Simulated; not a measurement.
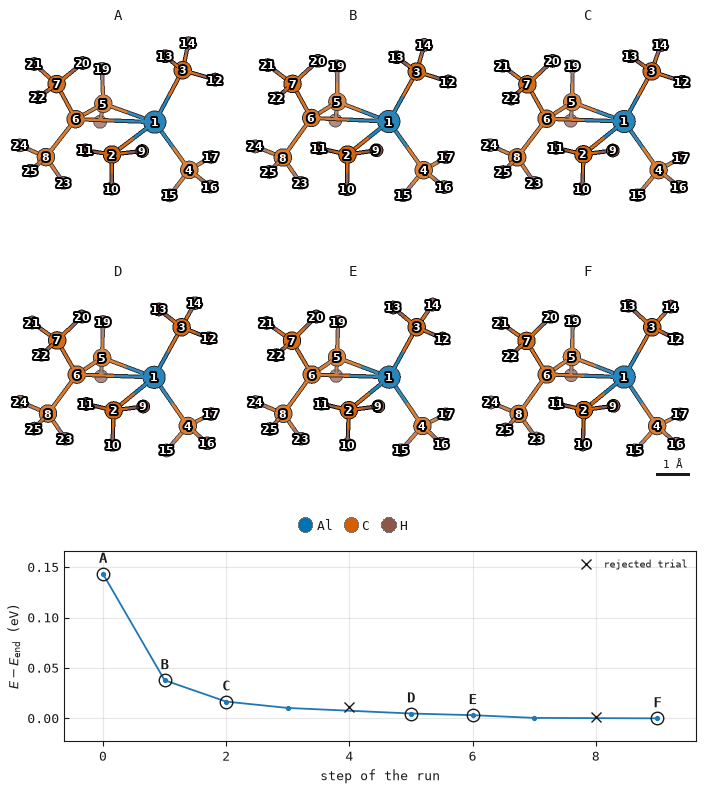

Frames of a constrained relaxation of C7H17Al, marked on the history of the run. The picture is a ball-and-stick view, seen at a tilt.

The reaction that was planned forms Al1–C5, C2–C6 and breaks Al1–C2 (atoms numbered from 1 in input order).

These are results of an electronic-structure code, RKS PBE0-D4/def2-SVP, not measurements. Set-up: held fixed: the distance between atoms 1 (Al) and 5 (C), the distance between atoms 2 (C) and 6 (C), the distance between atoms 1 (Al) and 2 (C), counting from 1; force threshold 0.04 eV/Å; at most 150 steps.

What happens along the run?

Answer. The atom that moves furthest after the best rigid fit is an H atom (0.48 Å). Largest moves by element: H 0.48 Å, C 0.10 Å, Al 0.09 Å. Some distances before and after: Al–C 2.422 → 2.366 Å, Al–C 1.996 → 1.971 Å, C–H 1.087 → 1.099 Å, C–C 1.501 → 1.505 Å. Bond angles that change, for instance: Al–C–H 116.3° → 110.9°, Al–C–H 145.2° → 140.0°, H–C–H 111.6° → 115.5°. Among other motions, torsion angles change about Al–C by about 25°. After 7 accepted moves (9 points after the start) the energy has fallen by 0.143 eV. The largest force component left free by the constraints goes from 0.51 to 0.011 eV/Å. The line search rejected the trial steps at points 4, 8 of the run, counted from 0. The forces were under the threshold at step 5 (counted from 0), but the run went on from there. From step 0 to 1: an H atom moves most (0.13 Å), energy −0.106 eV. From step 1 to 2: an H atom moves most (0.07 Å), energy −0.021 eV. From step 2 to 5: an H atom moves most (0.16 Å), energy −0.012 eV. From step 5 to 6: an H atom moves most (0.10 Å), energy −0.002 eV. From step 6 to 9: an H atom moves most (0.11 Å), energy −0.003 eV.

```csv
step,"E − E(0), eV","largest force component, eV/Å",note
0,0.0000,0.5061,
1,-0.1055,0.2943,
2,-0.1267,0.1132,
3,-0.1330,0.1099,
4,-0.1320,0.3844,rejected
5,-0.1385,0.0207,
6,-0.1402,0.1546,
7,-0.1429,0.0470,
8,-0.1424,0.0485,rejected
9,-0.1433,0.0110,
```

Run time: the PBE0-D4/def2-SVP run behind this (25 atoms in its input) took 30 s of wall time on one NVIDIA H100 GPU, with 5 threads of AMD EPYC 7R13. The command was `dft run in.yaml --threads 5 --pin off --events-out ev --progress --plain --max-ram 66560MiB --backend cuda --devices 0, --max-vram 37GiB`. The host and GPU were shared, and the program was a development build.
